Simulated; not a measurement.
**CBClGe (SMILES ClB=[C]=[Ge]): density, localisation and related maps**

```xyz
4

C     0.0000    0.0000   -0.6701
B     0.0000    0.0000    0.7035
Cl    0.0000    0.0000    2.3924
Ge    0.0000    0.0000   -2.4257
```

Geometry: PBE0-D3(BJ)/def2-SVP.

These are results of isolated molecule in a Gaussian basis; Kohn-Sham density functional theory, functional PBE0, not measurements.

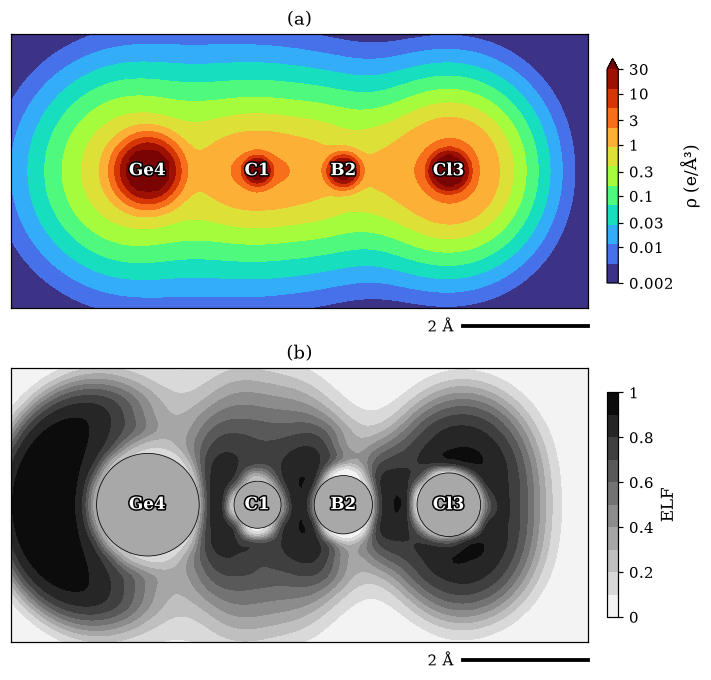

Figure 1. (a) electron density; (b) electron localisation function on a plane that holds the molecular axis. Grey discs cover the atomic cores in the ELF map.

**What do the fields say about this system?**

The section cuts through C, B, Cl and Ge sites.
C–B (1.37 Å): ρ at the midpoint is about 1.9 e/Å³; the ELF peaks at about 0.90 between the atoms, as expected for localised, covalent bonding.
B–Cl (1.69 Å): the density is about 1.5 e/Å³ at the midpoint; the ELF peaks at about 0.90 between the atoms (a short, strongly polar bond).
C–Ge (1.76 Å): ρ is about 1.1 e/Å³ halfway; the ELF peaks at about 0.85 in the valence shell of C, 0.6 Å from its nucleus, and is about 0.45 at the midpoint.
The ELF also peaks beside Cl3, away from the bonds: lone-pair regions.

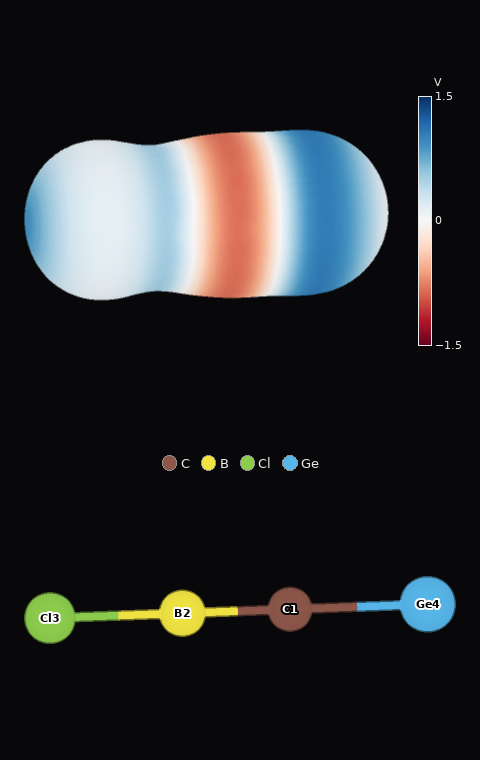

Figure 2. The molecular electrostatic potential painted on the density surface at 0.002 e/bohr³, seen at a tilt; red is negative and blue positive. The bare structure is drawn below in the same view.

**Which sites attract a positive test charge, and which a negative one?**

A positive charge is drawn to the negative regions and a negative charge to the positive ones. The most negative region (about −0.9 V, or −21 kcal/mol for a unit charge) lies over C1, the most positive (about +1.1 V, or +25 kcal/mol for a unit charge) over Ge4. Cl3 shows a σ-hole: about +0.9 V, or +21 kcal/mol for a unit charge at the tip opposite its bond, against about +0.1 V on its flanks.

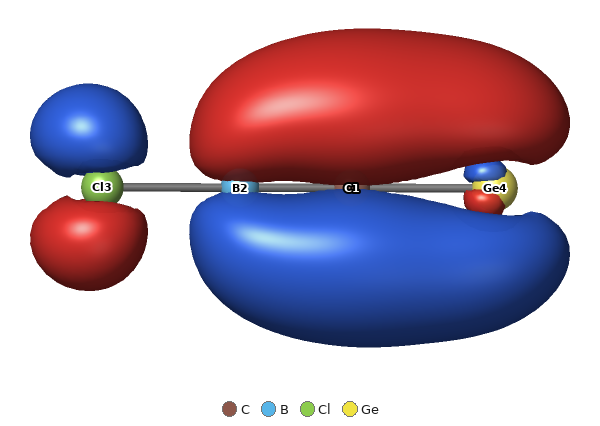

Figure 3. The HOMO at ±0.08 Å⁻³ᐟ² (blue and red are the two phases), seen from one side.

**Where does this orbital lie, and at what energy?**

Its weight (Hirshfeld) is mainly on C1 (about 45 %), Ge4 (about 25 %), B2 (about 20 %) and Cl3 (about 5 %). It is one of a degenerate set, so its orientation is arbitrary. Its energy is −7.05 eV.

Timing: the run behind this (4 atoms in its input) took 15 s of wall time on one thread of AMD EPYC (Zen 3). Launch command: `dft run input.yaml --threads 1 --pin off --max-ram 2610MiB --events-out events.jsonl --progress --plain --runs-dir runs`. The host was shared, so the time is rough. The program was a development build.
